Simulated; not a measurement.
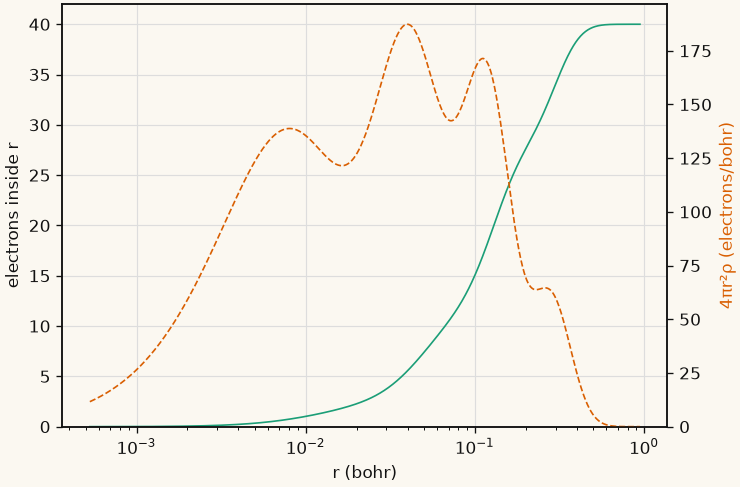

Am⁵⁵⁺ (Z = 95, 40 electrons) in the configuration [Kr] 4d4 (high spin). The calculation used the in-house radial solver at this level: scalar-relativistic Kohn-Sham, exchange-only LDA, spin-polarised, spherical densities, point nucleus.

The plot shows the number of electrons inside radius r (solid) and the radial density 4πr²ρ (dashed).

### Describe it and give its main numbers.

The count levels off at 40 electrons. Half of them lie within 0.129 bohr, 90 % within 0.336 bohr and 99 % within 0.484 bohr. The radial density has minima at 0.0164, 0.0726 and 0.230 bohr, where the count stands at 1.8, 10.8 and 29.6; these part the shells that the density resolves.

Run time: the run behind this took 0.2 s of wall time on one thread (processor not recorded).
